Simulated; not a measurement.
**Single-point calculation of PtTeSe**

- system: PtTeSe (slab, 3 atoms in the cell)
- method: DFT, r2SCAN, plane waves, PAW

The geometry comes from this level: r2SCAN.

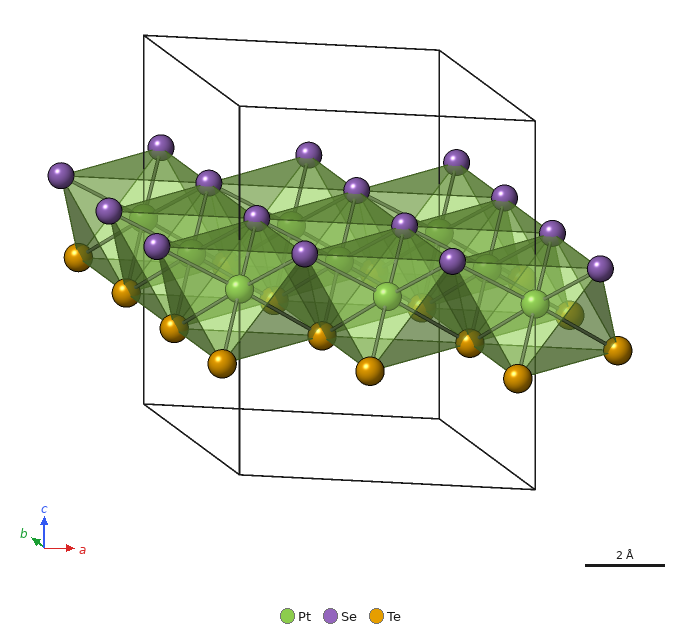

Fig. 1: The structure (polyhedral view of the 2 × 2 repeat of the cell, with the vacuum cut short, seen slightly off an axis; polyhedra are completed across the faces of the cell).

## The input
```yaml
crystal:
  lattice:
    - [3.8502019614, 0.0, 0.0]
    - [-1.9251009807, 3.3343727083, 0.0]
    - [0.0, 0.0, 30.294325408]
  atoms:
    - { symbol: Pt, position: [0.0, 0.0, 0.2982887282] }
    - { symbol: Se, position: [0.3333333333, 0.6666666667, 0.3412686452] }
    - { symbol: Te, position: [0.6666666667, 0.3333333333, 0.2516986502] }
  periodic: [true, true, false]
kpoints:
  mp_grid: { grid: [6, 6, 1] }
hamiltonian:
  xc: r2scan
scf:
  occupations: { method: fixed }
output:
  optics:
    e_range: [2, 10]
    de: 0.2
    sigma: -0.1
    scissors: 0.3
    scheme: fermi_dirac
    bands: { spectra_wanted_up_to: 10 }
```

Hardware: 2 threads of AMD EPYC (Zen 3), 144 GiB of memory available, shared host.

Launch command:
```bash
dft run input.yaml --threads 2 --pin off --max-ram 20275MiB --backend cpu --events-out ev --progress --plain --runs-dir out
```

## Output
```
Error: invalid value for `output.optics.sigma`: must be finite and > 0; got -0.1 eV
```

## Outcome

```csv
quantity,value
outcome,refused by the program
```

Some settings of this run were drawn to be unusual or wrong. The program refused the input: “invalid value for `output.optics.sigma`: must be finite and > 0; got -0.1 eV”

Time and hardware: the run behind this (3 atoms in its input) lasted 0.22 s of wall time on 2 threads of AMD EPYC 7R13 (Zen 3). The machine was shared, so the time is rough. The program was a development build.
